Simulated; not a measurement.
# CsLi: relaxing a made-up structure

Starting from a made-up structure for CsLi, the aim is the relaxed cell, its shortest contacts and, where a second run follows, its electronic structure.

Calculated with an electronic-structure code; DFT, PBE, plane-wave PAW, files of the set soft_1, scalar-relativistic, no spin, cell and ions relaxed at zero pressure; PAW set soft_1.

### 1. Set-up

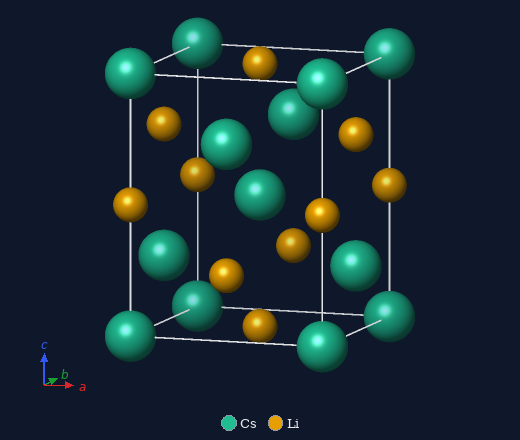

The starting structure, seen slightly off an axis (caesium teal, lithium orange). This picture shows the conventional cell, with its axes. Some periodic images of atoms are drawn too.

### 2. Relaxing cell and atoms

The guess takes its coordinates from another compound and its volume from a rule, so the cell and any free coordinates are relaxed together.

input.yaml

```yaml
crystal:
  lattice:
    - [-3.33, 3.33, 4.357]
    - [3.33, -3.33, 4.357]
    - [3.33, 3.33, -4.357]
  atoms:
    - { symbol: Cs, position: [0.0, 0.0, 0.0] }
    - { symbol: Cs, position: [0.75, 0.25, 0.5] }
    - { symbol: Li, position: [0.5, 0.5, 0.0] }
    - { symbol: Li, position: [0.25, 0.75, 0.5] }
kpoints:
  mp_grid: { grid: [6, 6, 6] }
scf:
  occupations: { method: fermi_dirac, width: 0.05 }
hamiltonian:
  xc: pbe
  pseudopotentials: { kind: paw, paw: { folder: soft_1 } }
relax:
  f_tol: 0.015
  max_steps: 70
  cell: {}
output:
  forces: true
  stress: true
```

Run with:

```
$ dft run input.yaml --threads 4 --pin off --max-ram 8192MiB --backend cpu --events-out ev --progress --plain --runs-dir out
```

Numbers of over 12 decimals in the logs are rounded to 6 here.

Output:

```text
Engine: dft, x86_64-unknown-linux-gnu
Pseudopotentials: kind: paw
Pseudopotential: Cs, paw, valence charge 9, recommended cutoff 420 eV (normal), soft_1/Cs.paw
Pseudopotential: Li, paw, valence charge 3, recommended cutoff 420 eV (normal), soft_1/Li.paw
Functional definition: PBE
  parameter kappa = 0.804
  parameter beta = 0.066725
  exchange = pbe_x(kappa = kappa, mu = beta*pi^2/3)
  correlation = pbe_c(beta = beta)
Crystal: 4 atoms, lattice volume = 193.257 Å³
Basis set: ecut = 420 eV, 3767 PW (Γ), exchange–correlation on 90×90×90 points (8 copies of the dense FFT grid, shifted against one another)
Bands: 16, of which v1, the nominal top of the filled ones, is band 12 counted from 1 (11 counted from 0)
Symmetry: 16 space group operations
Space group: I41/amd (ITA 141), of the structure as read, at distance tolerance 5.8e-5 Å
k-points: 30 of 216
Non-local potential: Cs, projectors of the file, l = 0: 3, l = 1: 2, l = 2: 2, l = 3: 2
Non-local potential: Li, projectors of the file, l = 0: 3, l = 1: 2, l = 2: 1
PAW form: soft (Blöchl's): semilocal exchange-correlation on the pseudo side does not see the compensation charge
PAW one-centre angular grid: Cs, 194 points (default); XC on 64 Gauss nodes
PAW one-centre angular grid: Li, 110 points (default); XC on 96 Gauss nodes
Initial density: superposition of atomic densities (chi_scale 0.1, normalization cell, long waves kept (reshape's long-wave potential 0.00 eV rms))
Initial wavefunctions: pseudopotential atomic-orbital guess
Functional: x = pbe(κ = 0.804, μ = 0.219515), c = pbe(β = 0.066725)
SCF iter   1: F=—  HF=-11750.440008 eV  |F-HF|=—  |Δ(HF+E_count)|=         —  Δρ=9.38e-3  dr2=4.38e-1  ethr=3.10e-3  ⟨swp⟩=6.3  Hψ=2729  notcnv=0
preconditioner: auto → Kerker (q_TF=auto, 1.927 Å⁻¹)  [metal: Δε(μ)=0.074 eV  Ē_g=8.694 eV  σ=0.050 eV  W_gap=0.35  n_scr=18 (ndim 8)  ℏωp=10.7 eV  f_vac=0.000  D(μ)=2.50/eV (n_scr^D=14)]
SCF iter   2: F=—  HF=-11750.354150 eV  |F-HF|=—  |Δ(HF+E_count)|=   8.59e-2  Δρ=6.00e-3  dr2=2.46e-1  ethr=1.83e-3  ⟨swp⟩=1.0  Hψ=720  notcnv=0
SCF iter   3: F=—  HF=-11750.267227 eV  |F-HF|=—  |Δ(HF+E_count)|=   8.69e-2  Δρ=1.80e-3  dr2=2.33e-2  ethr=1.03e-3  ⟨swp⟩=3.3  Hψ=993  notcnv=0
SCF iter   4: F=—  HF=-11750.259225 eV  |F-HF|=—  |Δ(HF+E_count)|=   8.00e-3  Δρ=4.69e-4  dr2=8.15e-4  ethr=9.69e-5  ⟨swp⟩=2.0  Hψ=690  notcnv=0
SCF iter   5: F=—  HF=-11750.258961 eV  |F-HF|=—  |Δ(HF+E_count)|=   2.65e-4  Δρ=1.02e-4  dr2=3.60e-5  ethr=3.39e-6  ⟨swp⟩=2.2  Hψ=767  notcnv=0
SCF iter   6: F=—  HF=-11750.258989 eV  |F-HF|=—  |Δ(HF+E_count)|=   2.79e-5  Δρ=2.76e-5  dr2=2.82e-6  ethr=1.50e-7  ⟨swp⟩=2.0  Hψ=829  notcnv=0
SCF iter   7: F=-11750.258989 eV  HF=-11750.258989 eV  |F-HF|=1.60e-8  |Δ(HF+E_count)|=   4.12e-7  Δρ=4.90e-6  dr2=8.17e-8  ethr=4.17e-10  ⟨swp⟩=3.5  Hψ=2012  notcnv=0
SCF 1 converged in 7 iterations: F = -11750.258989 eV  dr2 = 8.17e-8
  greatest PAW one-centre occupation: 1.000 electrons in one spin orbital (limit 2), on the Li atom at site 3 (counted from 0), in its partial waves of l = 0
relax step   1: F+E_penalty+E_count = -11750.25898916 eV  Δ(F+E_penalty+E_count) = +0.000e0 eV  max|allowed force component| = 3.036e-18 eV/Å  Δτ_max = 0.0000 Å  P = +0.725 GPa  Ω = 193.257 Å³  (7 SCF iters, dr2 threshold 1.00e-7 eV, accepted)
Crystal: 4 atoms, lattice volume = 200.431 Å³
Basis set: ecut = 420 eV, 3935 PW (Γ), exchange–correlation on 90×90×90 points (8 copies of the dense FFT grid, shifted against one another)
Initial density: handed on by an earlier stage of this run
Initial wavefunctions: those handed on with the density
iter 1 solved again at ethr=3.07e-6 eV; its pass at ethr=3.10e-3 eV (dr2=7.38e-4 eV) is discarded
SCF iter   1: F=—  HF=-11750.288237 eV  |F-HF|=—  |Δ(HF+E_count)|=         —  Δρ=3.64e-4  dr2=9.32e-4  ethr=3.07e-6  ⟨swp⟩=2.5  Hψ=3474  notcnv=0
preconditioner: auto → Kerker (q_TF=auto, 1.915 Å⁻¹)  [metal: Δε(μ)=0.022 eV  Ē_g=1.950 eV  σ=0.050 eV  W_gap=0.11  n_scr=18 (ndim 8)  ℏωp=5.2 eV  f_vac=0.001  D(μ)=2.48/eV (n_scr^D=14)]
SCF iter   2: F=—  HF=-11750.288061 eV  |F-HF|=—  |Δ(HF+E_count)|=   1.76e-4  Δρ=2.42e-4  dr2=5.21e-4  ethr=3.07e-6  ⟨swp⟩=1.0  Hψ=480  notcnv=0
SCF iter   3: F=—  HF=-11750.287872 eV  |F-HF|=—  |Δ(HF+E_count)|=   1.89e-4  Δρ=8.31e-5  dr2=4.22e-5  ethr=2.17e-6  ⟨swp⟩=2.6  Hψ=715  notcnv=0
SCF iter   4: F=—  HF=-11750.287889 eV  |F-HF|=—  |Δ(HF+E_count)|=   1.69e-5  Δρ=3.05e-5  dr2=3.17e-6  ethr=1.76e-7  ⟨swp⟩=2.1  Hψ=571  notcnv=0
SCF iter   5: F=-11750.287888 eV  HF=-11750.287888 eV  |F-HF|=3.79e-8  |Δ(HF+E_count)|=   1.24e-6  Δρ=5.46e-6  dr2=9.64e-8  ethr=1.67e-9  ⟨swp⟩=3.1  Hψ=2064  notcnv=0
SCF 2 converged in 5 iterations: F = -11750.287888 eV  dr2 = 9.64e-8
relax step   2: F+E_penalty+E_count = -11750.28788777 eV  Δ(F+E_penalty+E_count) = -2.890e-2 eV  max|allowed force component| = 2.832e-18 eV/Å  Δτ_max = 0.0000 Å  P = +0.502 GPa  Ω = 200.431 Å³  energy of the carried Pulay correction = -4.296e-5 eV  (5 SCF iters, dr2 threshold 4.00e-7 eV, accepted)
Crystal: 4 atoms, lattice volume = 218.979 Å³
Basis set: ecut = 420 eV, 4315 PW (Γ), exchange–correlation on 90×90×90 points (8 copies of the dense FFT grid, shifted against one another)
iter 1 solved again at ethr=1.73e-5 eV; its pass at ethr=3.10e-3 eV (dr2=4.15e-3 eV) is discarded
SCF iter   1: F=—  HF=-11750.323709 eV  |F-HF|=—  |Δ(HF+E_count)|=         —  Δρ=7.96e-4  dr2=5.30e-3  ethr=1.73e-5  ⟨swp⟩=2.5  Hψ=3756  notcnv=0
preconditioner: auto → Kerker (q_TF=auto, 1.887 Å⁻¹)  [metal: Δε(μ)=0.108 eV  Ē_g=1.880 eV  σ=0.050 eV  W_gap=0.46  n_scr=26 (ndim 8)  ℏωp=5.0 eV  f_vac=0.001  D(μ)=2.48/eV (n_scr^D=14)]
SCF iter   2: F=—  HF=-11750.322748 eV  |F-HF|=—  |Δ(HF+E_count)|=   9.61e-4  Δρ=5.33e-4  dr2=3.03e-3  ethr=1.73e-5  ⟨swp⟩=1.0  Hψ=480  notcnv=0
SCF iter   3: F=—  HF=-11750.321675 eV  |F-HF|=—  |Δ(HF+E_count)|=   1.07e-3  Δρ=1.87e-4  dr2=2.93e-4  ethr=1.26e-5  ⟨swp⟩=2.9  Hψ=763  notcnv=0
SCF iter   4: F=—  HF=-11750.321593 eV  |F-HF|=—  |Δ(HF+E_count)|=   8.14e-5  Δρ=6.26e-5  dr2=1.30e-5  ethr=1.22e-6  ⟨swp⟩=2.0  Hψ=541  notcnv=0
SCF iter   5: F=—  HF=-11750.321589 eV  |F-HF|=—  |Δ(HF+E_count)|=   4.33e-6  Δρ=1.21e-5  dr2=4.71e-7  ethr=5.40e-8  ⟨swp⟩=2.0  Hψ=761  notcnv=0
SCF iter   6: F=-11750.321589 eV  HF=-11750.321589 eV  |F-HF|=2.89e-8  |Δ(HF+E_count)|=   3.30e-7  Δρ=2.91e-6  dr2=2.62e-8  ethr=1.67e-9  ⟨swp⟩=4.5  Hψ=1693  notcnv=0
SCF 3 converged in 6 iterations: F = -11750.321589 eV  dr2 = 2.62e-8
relax step   3: F+E_penalty+E_count = -11750.32158943 eV  Δ(F+E_penalty+E_count) = -3.370e-2 eV  max|allowed force component| = 1.166e-18 eV/Å  Δτ_max = 0.0000 Å  P = +0.057 GPa  Ω = 218.979 Å³  energy of the carried Pulay correction = -1.471e-4 eV  (6 SCF iters, dr2 threshold 4.00e-7 eV, accepted)
Crystal: 4 atoms, lattice volume = 222.106 Å³
Basis set: ecut = 420 eV, 4371 PW (Γ), exchange–correlation on 90×90×90 points (8 copies of the dense FFT grid, shifted against one another)
iter 1 solved again at ethr=1.27e-6 eV; its pass at ethr=3.10e-3 eV (dr2=3.04e-4 eV) is discarded
SCF iter   1: F=—  HF=-11750.322718 eV  |F-HF|=—  |Δ(HF+E_count)|=         —  Δρ=1.21e-4  dr2=1.21e-4  ethr=1.27e-6  ⟨swp⟩=3.0  Hψ=3391  notcnv=0
preconditioner: auto → Kerker (q_TF=auto, 1.883 Å⁻¹)  [metal: Δε(μ)=0.115 eV  Ē_g=1.883 eV  σ=0.050 eV  W_gap=0.48  n_scr=26 (ndim 8)  ℏωp=5.0 eV  f_vac=0.001  D(μ)=2.46/eV (n_scr^D=14)]
SCF iter   2: F=—  HF=-11750.322698 eV  |F-HF|=—  |Δ(HF+E_count)|=   2.02e-5  Δρ=8.12e-5  dr2=7.15e-5  ethr=5.04e-7  ⟨swp⟩=1.0  Hψ=480  notcnv=0
SCF iter   3: F=—  HF=-11750.322680 eV  |F-HF|=—  |Δ(HF+E_count)|=   1.79e-5  Δρ=2.95e-5  dr2=6.94e-6  ethr=2.98e-7  ⟨swp⟩=2.8  Hψ=738  notcnv=0
SCF iter   4: F=—  HF=-11750.322708 eV  |F-HF|=—  |Δ(HF+E_count)|=   2.83e-5  Δρ=1.16e-5  dr2=7.57e-7  ethr=2.89e-8  ⟨swp⟩=2.0  Hψ=552  notcnv=0
SCF iter   5: F=-11750.322708 eV  HF=-11750.322708 eV  |F-HF|=2.32e-9  |Δ(HF+E_count)|=   3.19e-7  Δρ=2.87e-6  dr2=2.37e-8  ethr=1.83e-10  ⟨swp⟩=3.9  Hψ=2279  notcnv=0
SCF 4 converged in 5 iterations: F = -11750.322708 eV  dr2 = 2.37e-8
relax step   4: F+E_penalty+E_count = -11750.32270797 eV  Δ(F+E_penalty+E_count) = -1.119e-3 eV  max|allowed force component| = 2.060e-18 eV/Å  Δτ_max = 0.0000 Å  P = -0.004 GPa  Ω = 222.106 Å³  energy of the carried Pulay correction = -1.637e-4 eV  (5 SCF iters, dr2 threshold 4.40e-8 eV, accepted)
Crystal: 4 atoms, lattice volume = 221.676 Å³
Basis set: ecut = 420 eV, 4355 PW (Γ), exchange–correlation on 90×90×90 points (8 copies of the dense FFT grid, shifted against one another)
iter 1 solved again at ethr=5.63e-8 eV; its pass at ethr=3.10e-3 eV (dr2=1.35e-5 eV) is discarded
SCF iter   1: F=—  HF=-11750.323833 eV  |F-HF|=—  |Δ(HF+E_count)|=         —  Δρ=6.12e-5  dr2=7.99e-6  ethr=5.63e-8  ⟨swp⟩=3.8  Hψ=4006  notcnv=0
preconditioner: auto → Resta (q_TF=auto, 1.884 Å⁻¹)  ε∞=8.0  [insulator: Δε(μ)=0.136 eV  Ē_g=1.889 eV  σ=0.050 eV  W_gap=0.54  n_scr=26 (ndim 8)  ℏωp=5.0 eV  f_vac=0.001  D(μ)=2.39/eV (n_scr^D=14)  ε∞_Penn≈8.0]
SCF iter   2: F=—  HF=-11750.323841 eV  |F-HF|=—  |Δ(HF+E_count)|=   8.12e-6  Δρ=3.69e-5  dr2=3.63e-6  ethr=3.33e-8  ⟨swp⟩=1.0  Hψ=480  notcnv=0
SCF iter   3: F=—  HF=-11750.323878 eV  |F-HF|=—  |Δ(HF+E_count)|=   3.71e-5  Δρ=6.42e-6  dr2=1.09e-7  ethr=1.51e-8  ⟨swp⟩=2.7  Hψ=779  notcnv=0
SCF iter   4: F=-11750.323878 eV  HF=-11750.323878 eV  |F-HF|=6.28e-10  |Δ(HF+E_count)|=   9.78e-8  Δρ=1.10e-6  dr2=3.28e-9  ethr=3.27e-11  ⟨swp⟩=3.3  Hψ=2169  notcnv=0
SCF 5 converged in 4 iterations: F = -11750.323878 eV  dr2 = 3.28e-9
relax step   5: F+E_penalty+E_count = -11750.32387810 eV  Δ(F+E_penalty+E_count) = -1.170e-3 eV  max|allowed force component| = 1.193e-18 eV/Å  Δτ_max = 0.0000 Å  P = +0.001 GPa  Ω = 221.676 Å³  energy of the carried Pulay correction = -1.613e-4 eV  (4 SCF iters, dr2 threshold 7.85e-9 eV, accepted)
Crystal: 4 atoms, lattice volume = 221.425 Å³
Basis set: ecut = 420 eV, 4283 PW (Γ), exchange–correlation on 90×90×90 points (8 copies of the dense FFT grid, shifted against one another)
iter 1 solved again at ethr=7.40e-8 eV; its pass at ethr=3.10e-3 eV (dr2=1.77e-5 eV) is discarded
SCF iter   1: F=—  HF=-11750.324295 eV  |F-HF|=—  |Δ(HF+E_count)|=         —  Δρ=6.40e-5  dr2=8.16e-6  ethr=7.40e-8  ⟨swp⟩=4.0  Hψ=4050  notcnv=0
preconditioner: auto → Resta (q_TF=auto, 1.884 Å⁻¹)  ε∞=8.0  [insulator: Δε(μ)=0.159 eV  Ē_g=1.891 eV  σ=0.050 eV  W_gap=0.59  n_scr=26 (ndim 8)  ℏωp=5.0 eV  f_vac=0.001  D(μ)=2.36/eV (n_scr^D=14)  ε∞_Penn≈8.0]
SCF iter   2: F=—  HF=-11750.324304 eV  |F-HF|=—  |Δ(HF+E_count)|=   8.75e-6  Δρ=3.87e-5  dr2=3.77e-6  ethr=3.40e-8  ⟨swp⟩=1.0  Hψ=480  notcnv=0
SCF iter   3: F=—  HF=-11750.324307 eV  |F-HF|=—  |Δ(HF+E_count)|=   3.18e-6  Δρ=6.78e-6  dr2=1.10e-7  ethr=1.57e-8  ⟨swp⟩=2.9  Hψ=792  notcnv=0
SCF iter   4: F=—  HF=-11750.324340 eV  |F-HF|=—  |Δ(HF+E_count)|=   3.30e-5  Δρ=1.18e-6  dr2=4.07e-9  ethr=4.58e-10  ⟨swp⟩=2.9  Hψ=839  notcnv=0
SCF iter   5: F=—  HF=-11750.324340 eV  |F-HF|=—  |Δ(HF+E_count)|=  3.18e-10  Δρ=4.49e-7  dr2=6.67e-10  ethr=1.69e-11  ⟨swp⟩=2.1  Hψ=798  notcnv=0
SCF iter   6: F=-11750.324340 eV  HF=-11750.324340 eV  |F-HF|=2.55e-11  |Δ(HF+E_count)|=  5.82e-10  Δρ=9.86e-8  dr2=3.50e-11  ethr=1.00e-12  ⟨swp⟩=3.2  Hψ=2159  notcnv=0
SCF 6 converged in 6 iterations: F = -11750.324340 eV  dr2 = 3.50e-11
relax step   6: F+E_penalty+E_count = -11750.32433978 eV  Δ(F+E_penalty+E_count) = -4.617e-4 eV  max|allowed force component| = 4.879e-19 eV/Å  Δτ_max = 0.0000 Å  P = +0.003 GPa  Ω = 221.425 Å³  energy of the carried Pulay correction = -1.598e-4 eV  (6 SCF iters, accepted)
Basis set: ecut = 420 eV, 4283 PW (Γ), exchange–correlation on 96×96×96 points (8 copies of the dense FFT grid, shifted against one another)
Initial wavefunctions: pseudopotential atomic-orbital guess (no wavefunctions were taken with the density)
iter 1 solved again at ethr=6.84e-8 eV; its pass at ethr=3.10e-3 eV (dr2=1.64e-5 eV) is discarded
SCF iter   1: F=—  HF=-11750.323678 eV  |F-HF|=—  |Δ(HF+E_count)|=         —  Δρ=1.62e-4  dr2=1.56e-6  ethr=6.84e-8  ⟨swp⟩=3.8  Hψ=4278  notcnv=0
preconditioner: auto → Resta (q_TF=auto, 1.884 Å⁻¹)  ε∞=8.0  [insulator: Δε(μ)=0.159 eV  Ē_g=1.891 eV  σ=0.050 eV  W_gap=0.60  n_scr=26 (ndim 8)  ℏωp=5.0 eV  f_vac=0.001  D(μ)=2.36/eV (n_scr^D=14)  ε∞_Penn≈8.0]
SCF iter   2: F=—  HF=-11750.324396 eV  |F-HF|=—  |Δ(HF+E_count)|=   7.17e-4  Δρ=8.12e-5  dr2=3.98e-7  ethr=6.49e-9  ⟨swp⟩=2.0  Hψ=866  notcnv=0
SCF iter   3: F=—  HF=-11750.324631 eV  |F-HF|=—  |Δ(HF+E_count)|=   2.36e-4  Δρ=2.50e-6  dr2=2.92e-9  ethr=1.66e-9  ⟨swp⟩=2.0  Hψ=868  notcnv=0
SCF iter   4: F=—  HF=-11750.324632 eV  |F-HF|=—  |Δ(HF+E_count)|=   1.78e-7  Δρ=3.76e-7  dr2=3.31e-10  ethr=1.21e-11  ⟨swp⟩=2.0  Hψ=867  notcnv=0
SCF iter   5: F=—  HF=-11750.324632 eV  |F-HF|=—  |Δ(HF+E_count)|=  9.08e-10  Δρ=9.22e-8  dr2=4.36e-11  ethr=1.00e-12  ⟨swp⟩=5.0  Hψ=1762  notcnv=0
SCF iter   6: F=-11750.324632 eV  HF=-11750.324632 eV  |F-HF|=3.64e-12  |Δ(HF+E_count)|=  3.82e-11  Δρ=2.90e-8  dr2=2.35e-12  ethr=1.00e-12  ⟨swp⟩=4.0  Hψ=1562  notcnv=0
SCF 7 converged in 6 iterations: F = -11750.324632 eV  dr2 = 2.35e-12
relax step   7: F+E_penalty+E_count = -11750.32463158 eV  Δ(F+E_penalty+E_count) = -2.918e-4 eV  max|allowed force component| = 2.602e-18 eV/Å  Δτ_max = 0.0000 Å  P = +0.005 GPa  Ω = 221.425 Å³  stress off target by 1.15e-2 GPa  SCF on the basis re-selected at this cell (its energy is not comparable with the rows above)  (6 SCF iters)
basis re-selected at this cell: Δ(F+E_penalty+E_count) = -2.918e-4 eV, ΔP = +0.002 GPa vs the last step (what re-selecting the basis moved, of the pressure what is left beyond the Pulay correction that the steps carried, after the strain that the cell walked since its last selection, with what the two solves' SCF thresholds leave and, on support functions, any second-order correction that the steps lacked; it is no measure of the basis error at this ecutwfc). The dense FFT grid was sized anew with the basis: this SCF ran on 48×48×48 points, the steps before it on 45×45×45, so part of this shift can come from that change (see relax.cell in the input reference). [rest of the remark cut]
SCF converged after 6 iterations
Free energy (F): -11750.324632 eV
Harris-Foulkes:  -11750.324632 eV  (|F-HF|=3.64e-12)
Internal energy: -11750.303952 eV  (E = F + TS)
E sigma→0 (E₀):  -11750.314292 eV
Entropy (-TS):   -0.020680 eV (-5.170 meV/atom)
Fermi energy:    2.820049 eV
--- Per-component energies (eV) ---
  E_band       = -346.102208
  E_kinetic    = 316.027419
  E_local      = -974.586311  (includes V_loc(G=0)·N_el)
  E_nonlocal   = 5.583076
  E_hartree    = 324.212598
  E_xc         = -372.927927
  E_vxc        = -293.035556  (∫ρ·V_xc dr)
  E_paw        = -10168.510187  (= ΣΔE_a)
  E_vpaw       = -48.516546  (= ΣTr[D̂ρ^β])
  E_aug_tail   = 0.000509  (compensation charges beyond the density's cutoff)
  E_ewald      = -880.103129
  E_smearing   = -0.020680  (= −TS)
  E_closure    = 0.000000  (closes the sum)
  Σ components = -11750.324632   (vs F -11750.324632, Δ=0.00e0)
--- Forces (eV/Å), atoms counted from 1 ---
  atom   1  Cs     0.00000000    -0.00000000     0.00000000
  atom   2  Cs    -0.00000000    -0.00000000     0.00000000
  atom   3  Li     0.00000000     0.00000000     0.00000000
  atom   4  Li     0.00000000     0.00000000     0.00000000
  max |Σ_I F_I| component: 1.73e-18 eV/Å
--- Stress (GPa, compression-positive) ---
        0.002445       0.000000       0.000000
        0.000000       0.002445       0.000000
        0.000000       0.000000       0.011481
  P = ⅓ Tr σ = 0.0055 GPa (0.055 kbar)
--- Relaxed structure (6 steps of the walk, 6 accepted, 1 SCFs on fresh bases) ---
  F+E_penalty+E_count = -11750.32463158 eV   max|allowed force component| = 2.602e-18 eV/Å   (the final SCF, on the basis selected at the relaxed cell)
  cell:  # Å, volume = 221.4245 Å³
    - [-3.400758, 3.400758, 4.786458]
    - [3.400758, -3.400758, 4.786458]
    - [3.400758, 3.400758, -4.786458]
  atoms:
    - { symbol: Cs, position: [0, 0, 0] }
    - { symbol: Cs, position: [0.75, 0.25, 0.5] }
    - { symbol: Li, position: [0.5, 0.5, 0] }
    - { symbol: Li, position: [0.25, 0.75, 0.5] }
```

Elapsed: 15 s, on 4 threads of Intel Xeon Platinum 8259CL at 2.50GHz (Skylake/Cascade Lake), shared host; peak memory 0.63 GiB.

Relaxation path:

| step | energy less that of the first step (eV) | largest force component (eV/Å) | pressure (GPa) | volume (Å³) |
| --- | --- | --- | --- | --- |
| 1 | 0.0000 | 0.0000 | 0.72 | 193.26 |
| 2 | -0.0289 | 0.0000 | 0.50 | 200.43 |
| 3 | -0.0626 | 0.0000 | 0.06 | 218.98 |
| 4 | -0.0637 | 0.0000 | 0.00 | 222.11 |
| 5 | -0.0649 | 0.0000 | 0.00 | 221.68 |
| 6 | -0.0654 | 0.0000 | 0.00 | 221.42 |
| 7* | -0.0656 | 0.0000 | 0.01 | 221.42 |

Relaxation steps marked * repeat the geometry before them on a plane-wave basis chosen anew for their cell, so energy and pressure can jump there.

Forces are held to the 16 operations that the run works with; a distortion that breaks them can't arise in this run.

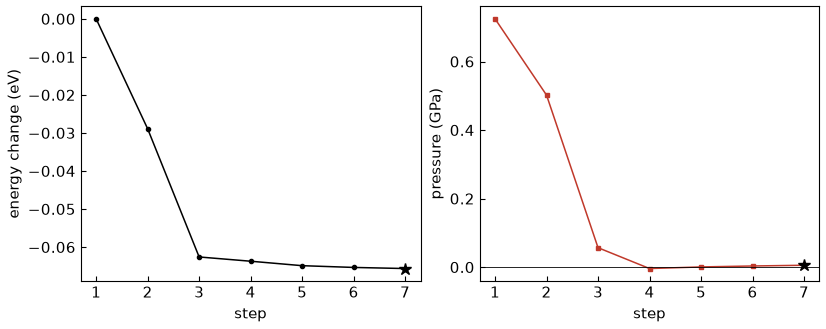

Energy and pressure along the relaxation. Stars mark steps on a basis chosen anew.

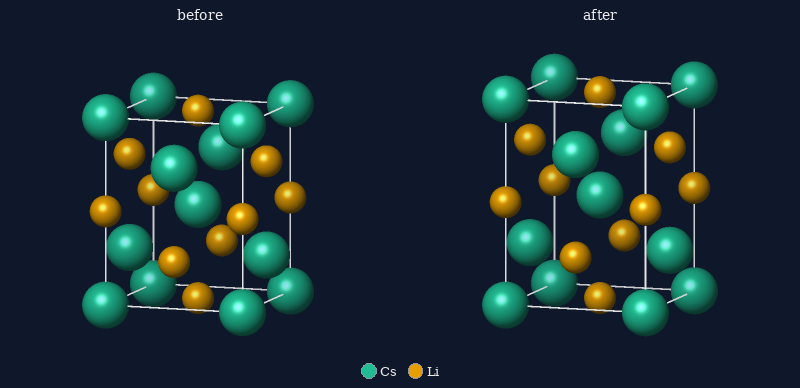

The structure before and after the relaxation, drawn at the same scale.

| conventional cell, symmetrised | before | after | change |
| --- | --- | --- | --- |
| a (Å) | 6.660 | 6.802 | +2.1 % |
| b (Å) | 6.660 | 6.802 | +2.1 % |
| c (Å) | 8.714 | 9.573 | +9.9 % |
| volume (Å³/atom) | 48.31 | 55.36 | +14.6 % |

The relaxed structure:

```cif
data_structure
_symmetry_space_group_name_H-M 'P 1'
_symmetry_Int_Tables_number 1
_cell_length_a 6.7853
_cell_length_b 6.7853
_cell_length_c 6.7853
_cell_angle_alpha 119.842
_cell_angle_beta 119.842
_cell_angle_gamma 90.274
_cell_volume 221.42
loop_
_atom_site_label
_atom_site_type_symbol
_atom_site_fract_x
_atom_site_fract_y
_atom_site_fract_z
_atom_site_occupancy
Cs1 Cs 0.00000 0.00000 0.00000 1
Cs2 Cs 0.75000 0.25000 0.50000 1
Li3 Li 0.50000 0.50000 0.00000 1
Li4 Li 0.25000 0.75000 0.50000 1
```

This step gave:

| Quantity | Value |
| --- | --- |
| free energy | -11750.3246 eV |
| energy at zero smearing | -11750.3143 eV |
| smearing term TS | 0.02068 eV |
| Fermi energy | 2.820 eV |
| electrons | 24 |
| symmetry operations | 16 |
| pressure | 0.005457 GPa |

The shortest distance of each pair, which need not be the same contact before and after:

| pair | guess (Å) | relaxed (Å) |
| --- | --- | --- |
| Cs–Cs | 3.979 | 4.158 |
| Cs–Li | 3.979 | 4.158 |
| Li–Li | 3.979 | 4.158 |

The relaxation ends with a pressure of 0.01 GPa.

### 3. What came out

```json
{"space group, relaxed": "I4_1/amd", "conventional cell": "a = 6.802, b = 6.802, c = 9.573 Å; α = 90.0°, β = 90.0°, γ = 90.0°", "volume per atom": "55.36 Å³ (guess 48.31)"}
```

CsLi relaxes to I4_1/amd with a = 6.802, b = 6.802 and c = 9.573 Å. The guessed volume was 13 % too small. The space group I4_1/amd was held in the relaxation, so the end point is a stationary structure within it and may be a saddle against distortions or other arrangements. Mesh and cutoff weren't tested. Spin-orbit coupling is left out, which can matter for elements this heavy. No dispersion term is used, so weakly bound directions may come out too long. Nothing here tests whether the compound is stable against decomposition.

[Logs are printed without paths, hosts, clocks, repeated set-up lines and the standing remarks that a program may print on its own settings, such as how far it seeks lower states.]

[Hosts, paths, dates, database ids (printed as entryN), source tags and the programs' standing remarks are cut or masked in the printed files.]
